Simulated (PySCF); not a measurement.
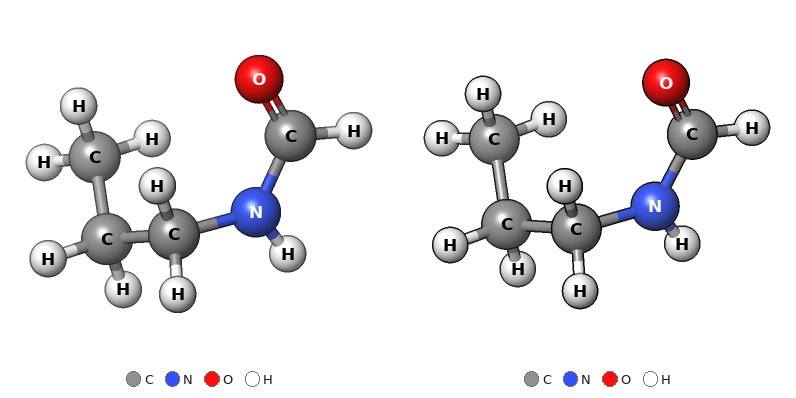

Both panels show the same species.

Computed geometry: PBE0-D3(BJ)/def2-SVP optimisation. No frequency run is at hand to confirm it as a minimum.

**Which formula does it have?**

C₄H₉NO, 15 atoms: 4 carbon, 9 hydrogen, 1 nitrogen and 1 oxygen.

**Give the symmetry (Schoenflies symbol).**

C1.

**Name functional groups in it.**

Among them: amide.

The parts below concern this one geometry. Atoms keep their numbers from picture to picture.

### Shape

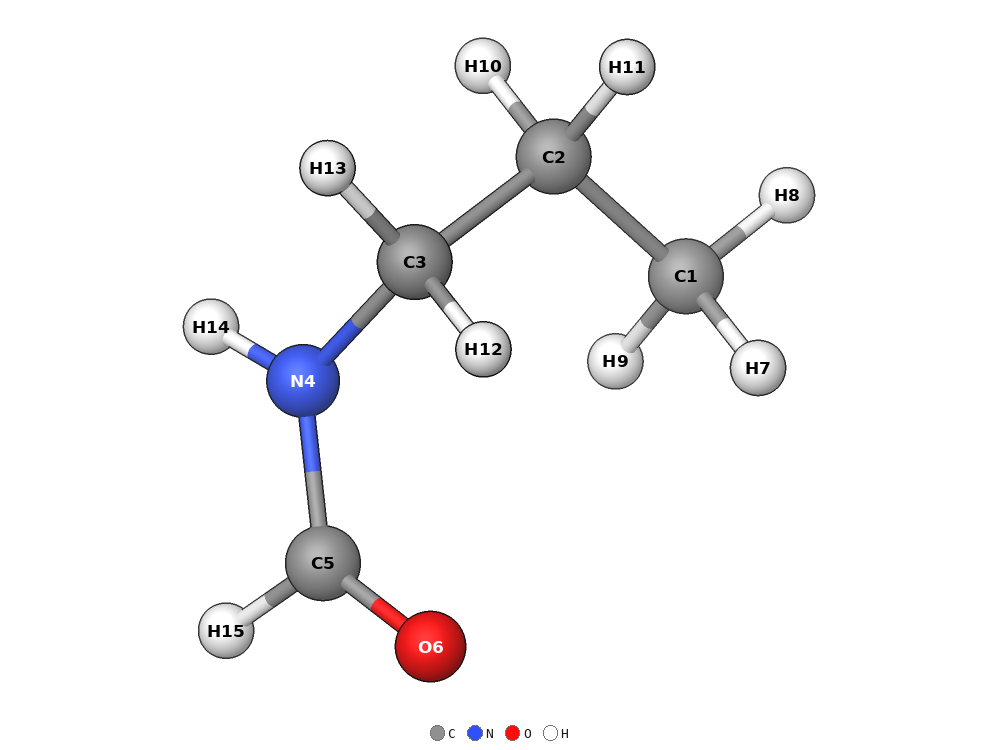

The atoms are numbered. No frequency run is at hand to confirm it as a minimum.

List the bonds and their lengths.

```tsv
bond	length (Å)	order
C1–C2	1.520	single
C1–H7	1.101	single
C1–H8	1.100	single
C1–H9	1.101	single
C2–C3	1.525	single
C2–H10	1.105	single
C2–H11	1.103	single
C3–N4	1.445	single
C3–H12	1.100	single
C3–H13	1.103	single
N4–C5	1.356	single
N4–H14	1.012	single
C5–O6	1.209	double
C5–H15	1.118	single
```

### Excitation

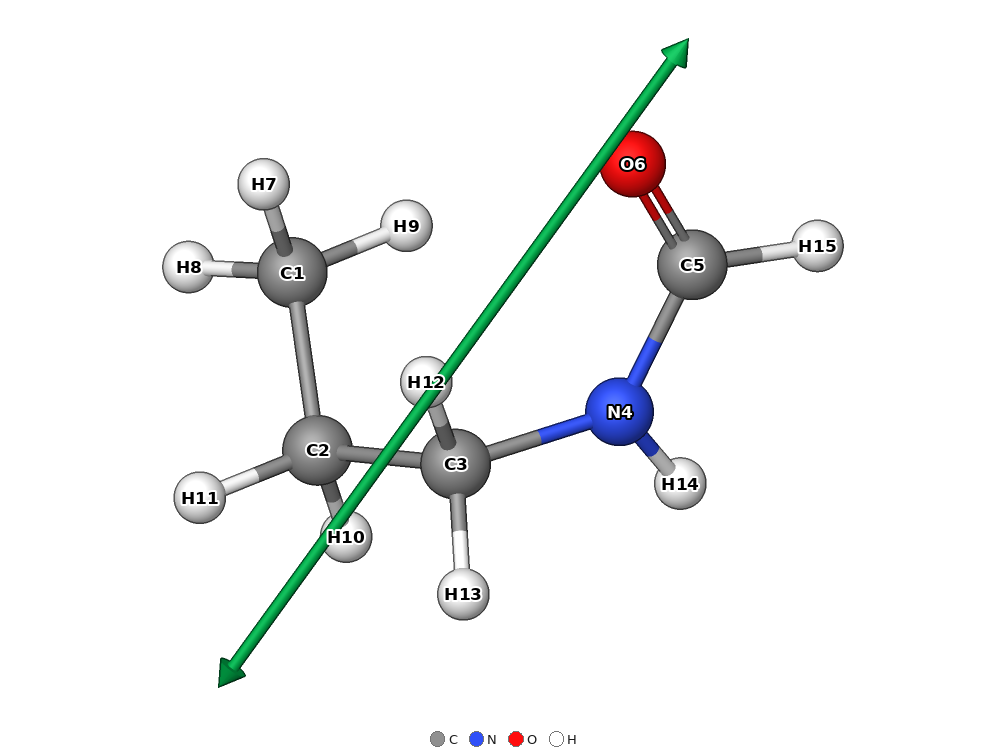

The double arrow shows the direction of the transition dipole to excited singlet state 2 (its length means nothing). No frequency run is at hand to confirm it as a minimum. Properties computed with TDDFT PBE0/def2-SVPD, vertical, IEF-PCM methanol (non-equilibrium linear response), core orbitals frozen in the response (PySCF 2.14.0).

**How is the transition polarised?**

Nearly parallel to the N4–C5 bond.

**Give its energy, strength and character.**

7.02 eV (177 nm), oscillator strength 0.17, mainly HOMO → LUMO (weight 0.69); transition dipole 2.55 D.

### NMR shielding

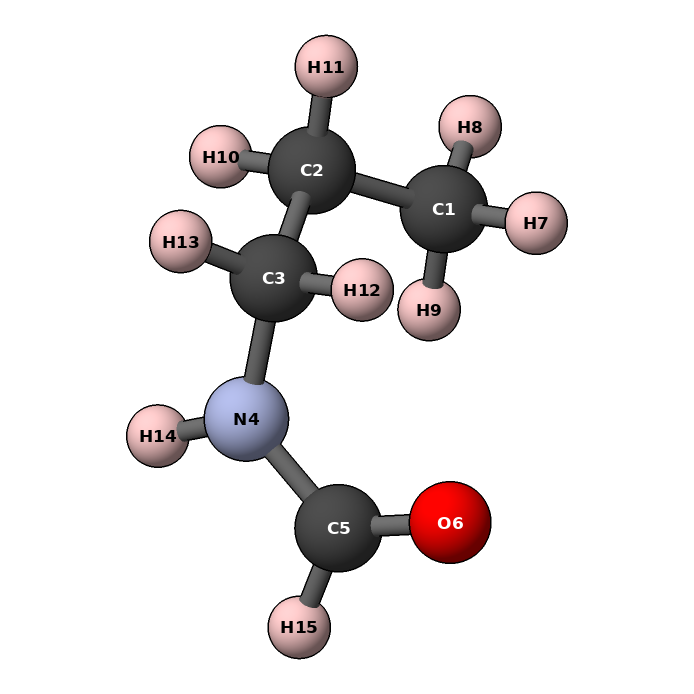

No frequency run is at hand to confirm it as a minimum. Method: GIAO PBE0/pcSseg-1 NMR shielding, non-relativistic, IEF-PCM methanol (PySCF 2.14.0). Principal shieldings σ11 ≤ σ22 ≤ σ33, span Ω = σ33 − σ11, skew κ = 3(σiso − σ22)/Ω.

Give the shielding tensors of the O atoms.

```tsv
atom	σ11	σ22	σ33	σiso	Ω	κ
O6	−318.8	−144.6	357.6	−35.3	676.5	0.48
```

Shieldings and span in ppm.

### Charges

The questions are on Hirshfeld charges. No frequency run is at hand to confirm it as a minimum. Method: PBE0/pcSseg-1 in chloroform (IEF-PCM) (PySCF 2.14.0).

Give the Hirshfeld charges atom by atom.

```
atom  value (e)
  C1      −0.12
  C2      −0.07
  C3      −0.01
  N4      −0.09
  C5       0.13
  O6      −0.33
  H7       0.04
  H8       0.04
  H9       0.03
 H10       0.04
 H11       0.05
 H12       0.04
 H13       0.05
 H14       0.15
 H15       0.05
```

### Polarisability

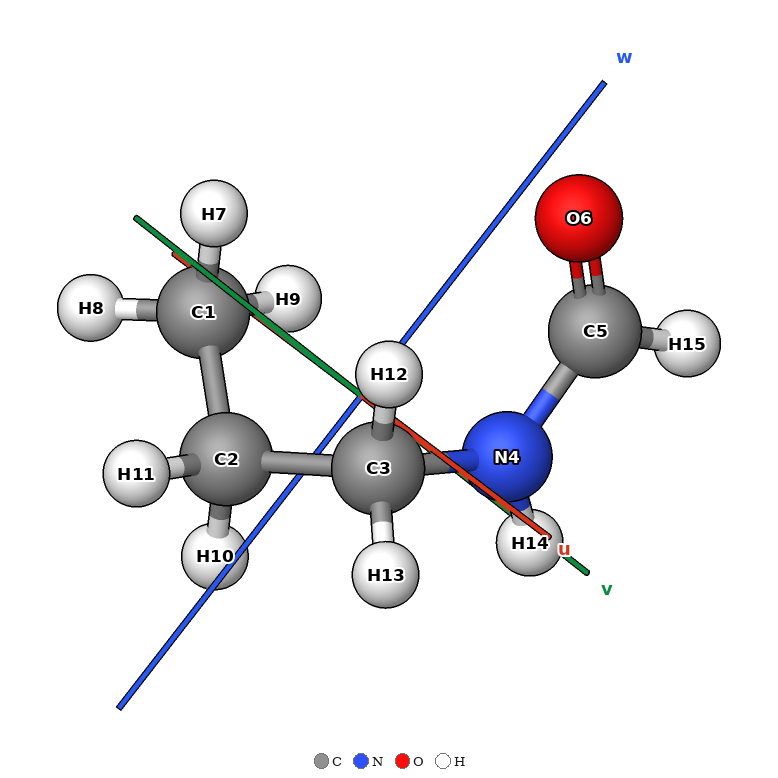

The lines u, v and w are the principal axes of the static dipole polarisability. No frequency run is at hand to confirm it as a minimum. Level of theory: PBE0/def2-SVPD in methanol (IEF-PCM) (PySCF 2.14.0).

**Along which axis is the molecule most polarisable, and along which least?**

Most along w (nearly parallel to the N4–C5 bond), least along u.

**Give the three principal values.**

u 71.9, v 81.5, w 94.2 bohr³; mean 82.6, anisotropy 19.4 bohr³.

Wall-clock times with 15 atoms in the input: PBE0/pcSseg-1 NMR shielding (2 runs), 13 to 15 s each; TDDFT PBE0/def2-SVPD, 23 s; PBE0-D3(BJ)/def2-SVP geometry optimisation, 97 s. They ran on one thread of Arm Neoverse V1. This isn't a like-for-like benchmark. The hosts were shared, so the times are rough.
